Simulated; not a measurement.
Single-point calculation of C5H10

C5H10, computed with PBE/cc-pVDZ, RKS.

The geometry comes from this level: PBE0-D4/def2-TZVP.

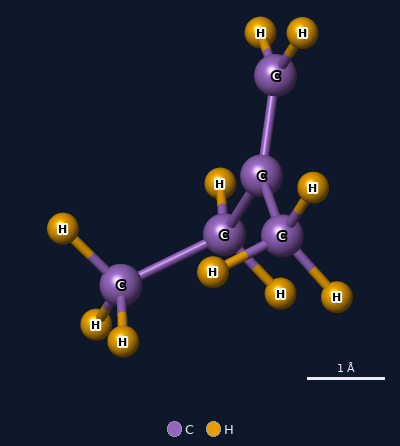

Figure 1. The structure (ball-and-stick view, seen at a tilt).

### Summary

| quantity | value |
| --- | --- |
| outcome | converged |
| total energy | −196.252003 hartree |
| basis functions | 120 |
| SCF solution under orbital rotations | stable |
| hardware | 1 thread of Arm Neoverse V2, 24 GiB of memory available, shared host |
| wall time | 3.3 s |
| peak memory | 0.15 GiB |

### Input file
```yaml
crystal:
  periodic: [false, false, false]
  atoms:
    - symbol: C
      position_ang: [-0.790900, 0.392620, 1.717360]
    - symbol: C
      position_ang: [-0.538220, 0.024840, 0.465090]
    - symbol: C
      position_ang: [-1.438320, 0.409310, -0.666970]
    - symbol: C
      position_ang: [0.666100, -0.802210, 0.117660]
    - symbol: C
      position_ang: [1.657750, -0.088760, -0.795580]
    - symbol: H
      position_ang: [-0.135290, 0.106820, 2.533010]
    - symbol: H
      position_ang: [-1.661170, 0.989040, 1.969480]
    - symbol: H
      position_ang: [-2.313060, 0.956470, -0.313870]
    - symbol: H
      position_ang: [-0.917070, 1.038020, -1.395120]
    - symbol: H
      position_ang: [-1.781430, -0.478710, -1.208720]
    - symbol: H
      position_ang: [1.170050, -1.103310, 1.039900]
    - symbol: H
      position_ang: [0.332180, -1.725050, -0.373810]
    - symbol: H
      position_ang: [2.007240, 0.840290, -0.338620]
    - symbol: H
      position_ang: [2.528720, -0.719110, -0.987990]
    - symbol: H
      position_ang: [1.213420, 0.159730, -1.761810]
basis:
  gaussian:
    orbitals: cc-pVDZ
hamiltonian:
  xc: {name: PBE}
scf:
  lower_state_search: standard
```

Launch command:
```bash
dft run run.yaml --threads 1 --pin off --max-ram 3480MiB --events-out events.jsonl --progress --plain --runs-dir runs
```

### What the program printed
```
Functional definition: PBE
  name "PBE"
  parameter kappa = 0.804
  parameter beta = 0.06672455060314922
  exchange = pbe_x(kappa = kappa, mu = beta*pi^2/3)
  correlation = pbe_c(beta = beta)
1480 factors; their error is unknown
mean field evaluation 1: about -5326.1632 eV, gradient 7.3e1 eV
mean field evaluation 2: about -5310.0200 eV, gradient 1.0e2 eV
mean field evaluation 4: about -5339.9958 eV, gradient 1.2e1 eV
mean field evaluation 8: about -5340.3390 eV, gradient 1.4e-1 eV
mean field evaluation 16: about -5340.2890 eV, gradient 1.9e-4 eV
mean field -5340.28902006 eV, -196.2520017094 hartree, gradient 7.5e-5 eV, S^2 0.000000; 0 other end points of the search recorded, 0 dependent functions left out
reference -5340.28905262 eV, -196.2520029059 hartree; 20, 20 occupied and 100, 100 virtual orbitals, 1480 factors
Total energy: -5340.28905262 eV, -196.2520029059 hartree
```
